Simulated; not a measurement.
# Resistivity from frozen vibrations: Ru(0001) with 2 thermally displaced layers, 2x2

How much do lattice vibrations at 180 K scatter the electrons of Ru? Layers with random displacements are laid between perfect leads, and the resistance is followed against their length.

Method: plane-wave DFT, PBE, PAW files; ballistic transport by layer matching (Landauer), zero bias; PAW set soft_1.

## 1. The starting structure

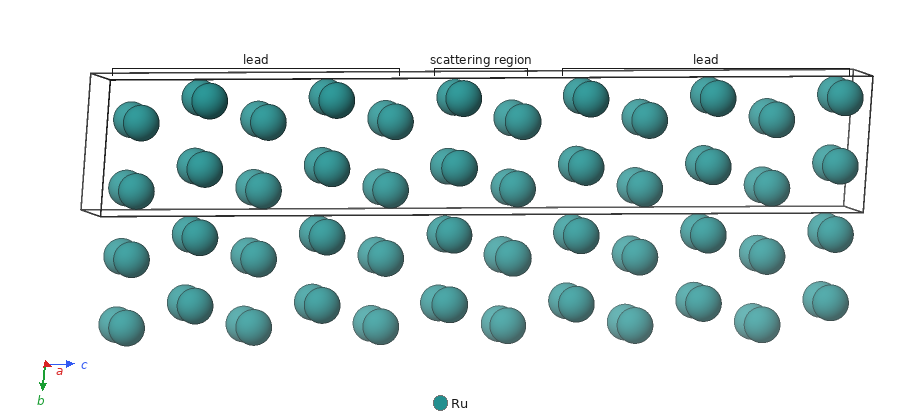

The starting structure, seen from the side, with the c axis across the page (ruthenium teal). 1×2×1 cells are drawn.

The cell holds 48 atoms: 48 Ru. Cell: a = 5.412 Å, b = 5.412 Å, c = 25.691 Å, α = 90.0°, β = 90.0°, γ = 120.0°. It derives from Ru. Regions: lead, 40 atoms (40 Ru); scattering region, 8 atoms (8 Ru). The structure is stacked along c, and the current runs across the ab planes.

## 2. With 2 displaced layers

Each atom of 2 layers is moved at random, by amounts drawn from a normal law 0.0304 Å wide in each direction from the Debye model (600 K) at 180 K. The layers about the cell's end stay perfect and serve as the lead. Disorder leaves little or no symmetry, which makes such runs dear. Energies from -0.05 to 0.05 eV in steps of 0.05 eV are too few for the program's thermal sum, so it prints no conductance; for a metal the transmission near the Fermi level serves, at a fraction of the cost.

input.yaml reads:

```yaml
crystal:
  lattice:
    - [5.4116, 0.0, 0.0]
    - [-2.7058, 4.6865830751, 0.0]
    - [0.0, 0.0, 25.6914]
  atoms:
    - { symbol: Ru, position: [0.1666666667, 0.3333333333, 0.0416666667] }
    - { symbol: Ru, position: [0.1666666667, 0.8333333333, 0.0416666667] }
    - { symbol: Ru, position: [0.6666666667, 0.3333333333, 0.0416666667] }
    - { symbol: Ru, position: [0.6666666667, 0.8333333333, 0.0416666667] }
    - { symbol: Ru, position: [0.3333333333, 0.1666666667, 0.125] }
    - { symbol: Ru, position: [0.3333333333, 0.6666666667, 0.125] }
    - { symbol: Ru, position: [0.8333333333, 0.1666666667, 0.125] }
    - { symbol: Ru, position: [0.8333333333, 0.6666666667, 0.125] }
    - { symbol: Ru, position: [0.1666666667, 0.3333333333, 0.2083333333] }
    - { symbol: Ru, position: [0.1666666667, 0.8333333333, 0.2083333333] }
    - { symbol: Ru, position: [0.6666666667, 0.3333333333, 0.2083333333] }
    - { symbol: Ru, position: [0.6666666667, 0.8333333333, 0.2083333333] }
    - { symbol: Ru, position: [0.3333333333, 0.1666666667, 0.2916666667] }
    - { symbol: Ru, position: [0.3333333333, 0.6666666667, 0.2916666667] }
    - { symbol: Ru, position: [0.8333333333, 0.1666666667, 0.2916666667] }
    - { symbol: Ru, position: [0.8333333333, 0.6666666667, 0.2916666667] }
    - { symbol: Ru, position: [0.1666666667, 0.3333333333, 0.375] }
    - { symbol: Ru, position: [0.1666666667, 0.8333333333, 0.375] }
    - { symbol: Ru, position: [0.6666666667, 0.3333333333, 0.375] }
    - { symbol: Ru, position: [0.6666666667, 0.8333333333, 0.375] }
    - { symbol: Ru, position: [0.3366827154, 0.173442011, 0.4592094697] }
    - { symbol: Ru, position: [0.342635869, 0.6771506668, 0.4569090483] }
    - { symbol: Ru, position: [0.8255402224, 0.1581133947, 0.4582060311] }
    - { symbol: Ru, position: [0.8388641375, 0.6665245212, 0.4589191819] }
    - { symbol: Ru, position: [0.1564257561, 0.334285794, 0.5405951748] }
    - { symbol: Ru, position: [0.1794963287, 0.8390770091, 0.5427882586] }
    - { symbol: Ru, position: [0.6683267696, 0.3373025343, 0.5424439192] }
    - { symbol: Ru, position: [0.6631243627, 0.8301121046, 0.5415310704] }
    - { symbol: Ru, position: [0.3333333333, 0.1666666667, 0.625] }
    - { symbol: Ru, position: [0.3333333333, 0.6666666667, 0.625] }
    - { symbol: Ru, position: [0.8333333333, 0.1666666667, 0.625] }
    - { symbol: Ru, position: [0.8333333333, 0.6666666667, 0.625] }
    - { symbol: Ru, position: [0.1666666667, 0.3333333333, 0.7083333333] }
    - { symbol: Ru, position: [0.1666666667, 0.8333333333, 0.7083333333] }
    - { symbol: Ru, position: [0.6666666667, 0.3333333333, 0.7083333333] }
    - { symbol: Ru, position: [0.6666666667, 0.8333333333, 0.7083333333] }
    - { symbol: Ru, position: [0.3333333333, 0.1666666667, 0.7916666667] }
    - { symbol: Ru, position: [0.3333333333, 0.6666666667, 0.7916666667] }
    - { symbol: Ru, position: [0.8333333333, 0.1666666667, 0.7916666667] }
    - { symbol: Ru, position: [0.8333333333, 0.6666666667, 0.7916666667] }
    - { symbol: Ru, position: [0.1666666667, 0.3333333333, 0.875] }
    - { symbol: Ru, position: [0.1666666667, 0.8333333333, 0.875] }
    - { symbol: Ru, position: [0.6666666667, 0.3333333333, 0.875] }
    - { symbol: Ru, position: [0.6666666667, 0.8333333333, 0.875] }
    - { symbol: Ru, position: [0.3333333333, 0.1666666667, 0.9583333333] }
    - { symbol: Ru, position: [0.3333333333, 0.6666666667, 0.9583333333] }
    - { symbol: Ru, position: [0.8333333333, 0.1666666667, 0.9583333333] }
    - { symbol: Ru, position: [0.8333333333, 0.6666666667, 0.9583333333] }
kpoints:
  mp_grid: { grid: [5, 5, 1] }
hamiltonian:
  xc: pbe
  pseudopotentials: { kind: paw, paw: { folder: soft_1 } }
scf:
  occupations: { method: fermi_dirac, width: 0.1 }
output:
  transmission:
    leads: [[0, 8]]
    kmesh: [10, 10]
    e_range: [-0.05, 0.05]
    de: 0.05
  write_potential: true
  write_density: true
  volumetric_format: npy
  elf: true
```

Started as:

```bash
> dft run input.yaml --threads 4 --pin off --max-ram 15360MiB --backend cpu --events-out ev --progress --plain --runs-dir out
```

Numbers of over 12 decimals in the logs are rounded to 6 here.

Log:

```text
Engine: dft, aarch64-unknown-linux-gnu
Pseudopotentials: kind: paw
Pseudopotential: Ru, paw, valence charge 16, recommended cutoff 420 eV (normal), soft_1/Ru.paw
Functional definition: PBE
  parameter kappa = 0.804
  parameter beta = 0.066725
  exchange = pbe_x(kappa = kappa, mu = beta*pi^2/3)
  correlation = pbe_c(beta = beta)
Crystal: 48 atoms, lattice volume = 651.583 Å³
Basis set: ecut = 420 eV, 12691 PW (Γ)
Bands: 461, of which v1, the nominal top of the filled ones, is band 384 counted from 1 (383 counted from 0)
Symmetry: 1 space group operations
Space group: P1 (ITA 1), of the structure as read, at distance tolerance 8.7e-5 Å
k-points: 13 of 25 (time reversal used)
Non-local potential: Ru, projectors of the file, l = 0: 3, l = 1: 2, l = 2: 2, l = 3: 1
PAW form: soft (Blöchl's): semilocal exchange-correlation on the pseudo side does not see the compensation charge
PAW one-centre angular grid: Ru, 590 points (default); XC on 64 Gauss nodes
Initial density: superposition of atomic densities (chi_scale 0.1, normalization cell)
Initial wavefunctions: pseudopotential atomic-orbital guess
Functional: x = pbe(κ = 0.804, μ = 0.219515), c = pbe(β = 0.066725)
SCF iter   1: F=—  HF=-282208.976857 eV  |F-HF|=—  |Δ(HF+E_count)|=         —  Δρ=1.22e-1  dr2=9.33e1  ethr=3.10e-3  ⟨swp⟩=5.0  Hψ=19100  notcnv=0  defer=3
preconditioner: auto → Kerker (q_TF=auto, 2.804 Å⁻¹)  [metal: Δε(μ)=0.075 eV  Ē_g=5.263 eV  σ=0.100 eV  W_gap=0.18  n_scr=268 (ndim 8)  ℏωp=28.5 eV  f_vac=0.000  D(μ)=40.27/eV (n_scr^D=392)]
SCF iter   2: F=—  HF=-282185.522531 eV  |F-HF|=—  |Δ(HF+E_count)|=    2.35e1  Δρ=5.91e-2  dr2=2.12e1  ethr=3.10e-3  ⟨swp⟩=2.8  Hψ=12066  notcnv=0  defer=55
SCF iter   3: F=—  HF=-282179.190193 eV  |F-HF|=—  |Δ(HF+E_count)|=    6.33e0  Δρ=9.53e-3  dr2=2.65e-1  ethr=2.76e-3  ⟨swp⟩=2.0  Hψ=9312  notcnv=0  defer=55
SCF iter   4: F=—  HF=-282179.241596 eV  |F-HF|=—  |Δ(HF+E_count)|=   5.14e-2  Δρ=1.07e-3  dr2=4.48e-3  ethr=3.45e-5  ⟨swp⟩=2.1  Hψ=11249  notcnv=0  defer=55
SCF iter   5: F=—  HF=-282179.242429 eV  |F-HF|=—  |Δ(HF+E_count)|=   8.34e-4  Δρ=2.20e-4  dr2=1.80e-4  ethr=5.83e-7  ⟨swp⟩=3.0  Hψ=13327  notcnv=0  defer=55
SCF iter   6: F=—  HF=-282179.242413 eV  |F-HF|=—  |Δ(HF+E_count)|=   1.58e-5  Δρ=4.83e-5  dr2=1.12e-5  ethr=2.34e-8  ⟨swp⟩=2.5  Hψ=10097  notcnv=0  defer=55
SCF iter   7: F=—  HF=-282179.243751 eV  |F-HF|=—  |Δ(HF+E_count)|=   1.34e-3  Δρ=1.09e-5  dr2=7.01e-7  ethr=1.46e-9  ⟨swp⟩=2.0  Hψ=8426  notcnv=0  defer=55
SCF iter   8: F=-282179.243751 eV  HF=-282179.243751 eV  |F-HF|=1.15e-8  |Δ(HF+E_count)|=   1.15e-7  Δρ=1.61e-6  dr2=1.92e-8  ethr=1.30e-11  ⟨swp⟩=8.2  Hψ=13885  notcnv=0
SCF 1 converged in 8 iterations: F = -282179.243751 eV  dr2 = 1.92e-8
  greatest PAW one-centre occupation: 1.000 electrons in one spin orbital (limit 2), on the Ru atom at site 21 (counted from 0), in its partial waves of l = 0
transmission: 251 of 2496 steps passed
transmission: 500 of 2496 steps passed
[...]
transmission: 2496 of 2496 steps passed
SCF converged after 8 iterations
Free energy (F): -282179.243751 eV
Harris-Foulkes:  -282179.243751 eV  (|F-HF|=1.15e-8)
Internal energy: -282177.717906 eV  (E = F + TS)
E sigma→0 (E₀):  -282178.480828 eV
Entropy (-TS):   -1.525844 eV (-31.788 meV/atom)
Fermi energy:    23.336790 eV
--- Per-component energies (eV) ---
  E_band       = -2694.509587
  E_kinetic    = 22101.229169
  E_local      = -60953.937720  (includes V_loc(G=0)·N_el)
  E_nonlocal   = 19798.384451
  E_hartree    = 20208.994484
  E_xc         = -8167.841889
  E_vxc        = -10329.859661  (∫ρ·V_xc dr)
  E_paw        = -168071.615753  (= ΣΔE_a)
  E_vpaw       = -13728.353591  (= ΣTr[D̂ρ^β])
  E_aug_tail   = 0.030030  (compensation charges beyond the density's cutoff)
  E_ewald      = -107092.960677
  E_smearing   = -1.525844  (= −TS)
  E_closure    = -0.000000  (closes the sum)
  Σ components = -282179.243751   (vs F -282179.243751, Δ=0.00e0)
--- Band table (eV; the first three rows and the last of 13) ---
  k-point 0: bands = [... 380 lower, 23.8747, 23.8794, 24.3588, 24.3655, 24.3716, 24.3748, 24.4941, 24.5138, ... 73 higher]
  k-point 1: bands = [... 380 lower, 23.4803, 23.4899, 23.4974, 23.8294, 23.8329, 24.0191, 24.0259, 24.1157, ... 73 higher]
  k-point 2: bands = [... 380 lower, 22.9598, 23.0086, 23.0163, 23.0985, 23.1758, 23.1799, 23.3655, 23.3692, ... 73 higher]
  k-point 12: bands = [... 380 lower, 23.0901, 23.1211, 23.1305, 23.3215, 23.3327, 23.3700, 23.3715, 23.3761, ... 73 higher]
--- Transmission ---
  basis      : 223 plane waves across, 48 finite elements along
  points     : 52, standing for a mesh of 10 x 10
  energies   : 3 from -0.050000 to 0.050000 eV about the Fermi level, 0.050000 eV apart; the leads are filled to 0.000000 eV, and channels, transmission and decay are at 0.000000 eV
  crystal 0  : Ru8, at the sites [0, 8], period 4.2819 Å, over 21.41 Å; its Hamiltonian steps by up to 2.0 meV
    offset         : up to 0.0000 Å between an atom of the period and one for which it stands
    channels       : 5.160000e0 a spin
    conductance    : none, the energies end too early or step too widely for 300 K: set another output.transmission.e_range or a lower de, or, where they end at an eighth of basis.ecutwfc, a higher one
  junction   : crystal 0 to crystal 0, 0.70 to 22.11 Å
    transmission   : 5.061167e0 a spin
    conductance    : none, the energies end too early or step too widely for 300 K: set another output.transmission.e_range or a lower de, or, where they end at an eighth of basis.ecutwfc, a higher one
```

Run time: 9.6 min. Hardware: 4 threads of Arm Neoverse V1, shared host; peak memory 6.5 GiB; 35 min of CPU time.

Numbers from this step:

```
free energy                                    : -282179.2438 eV
energy at zero smearing                        : -282178.4808 eV
Fermi energy                                   : 23.34 eV
cell area                                      : 25.36 Å²
transmission per spin nearest the Fermi level  : 5.061
open channels per spin nearest the Fermi level : 5.16
step of the lead's potential                   : 2 meV
```

Per spin. Transmission, zone mean against energy, zero at the Fermi level:

| energy (eV) | transmission, zone mean |
| --- | --- |
| -0.0500 | 5.08 |
| 0.0000 | 5.06 |
| 0.0500 | 5.44 |

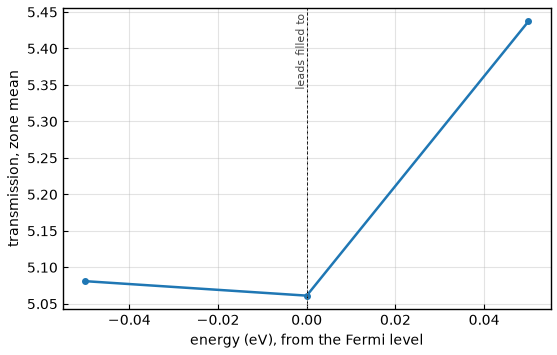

Transmission, zone mean against energy.

Per spin. Table of open channels, zone mean, lead by energy, zero at the Fermi level:

| energy (eV) | open channels, zone mean, lead |
| --- | --- |
| -0.0500 | 5.16 |
| 0.0000 | 5.16 |
| 0.0500 | 5.64 |

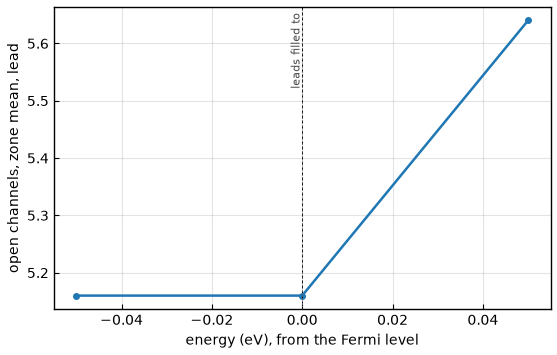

Open channels, zone mean, lead, plotted against energy.

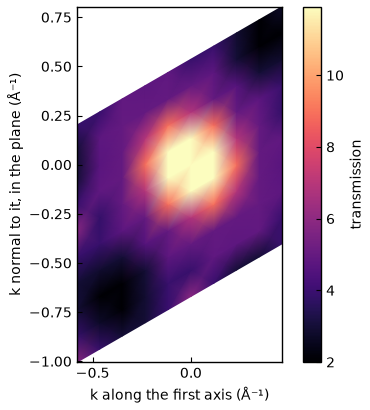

Transmission over k1 and k2. At 0.0000 eV from the Fermi level.

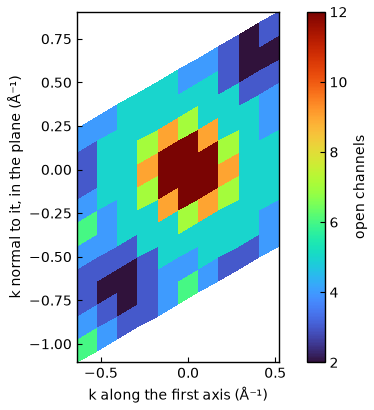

Open channels over k1 and k2. At 0.0000 eV from the Fermi level.

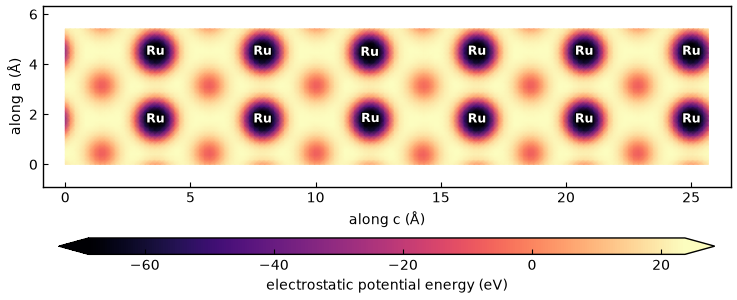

Electrostatic potential energy in the ca plane at fractional y = 0.158, with atoms of Ru within 0.2 Å of it. With pseudopotentials it is smooth inside the atoms' cores, unlike the true potential.

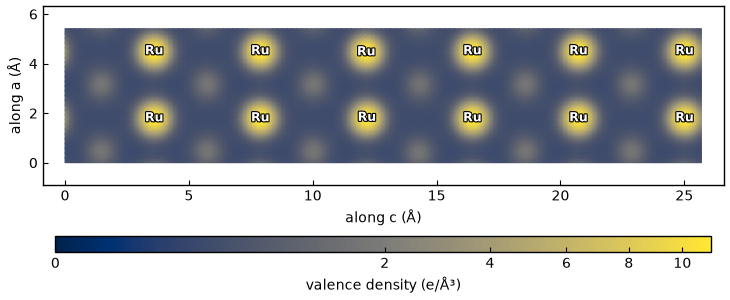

Valence density in the ca plane at fractional y = 0.158, with atoms of Ru within 0.2 Å of it. It is the smooth field of the valence electrons, not physical close to the nuclei. The colour scale is stretched toward low values.

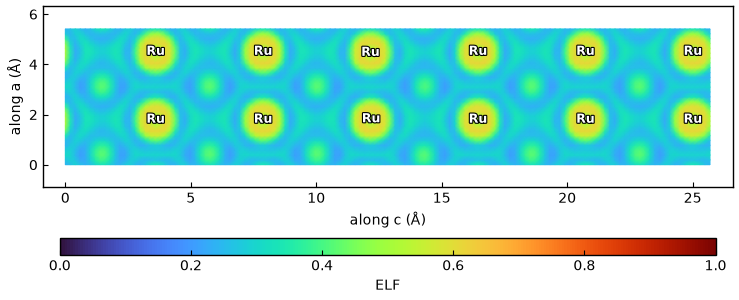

ELF in the ca plane at fractional y = 0.158, with atoms of Ru within 0.2 Å of it. It is the smooth field of the valence electrons, not physical close to the nuclei.

Over the solved energies the transmission per spin lies between 5.06 and 5.44, out of 5.32 channels of the lead on average (up to 5.64).

(Part 1 of 2 ends here.)

[Logs are printed without paths, hosts, clocks, repeated set-up lines and the standing remarks that a program may print on its own settings, such as how far it seeks lower states.]

[Hosts, paths, dates, database ids (printed as entryN), source tags and the programs' standing remarks are cut or masked in the printed files.]
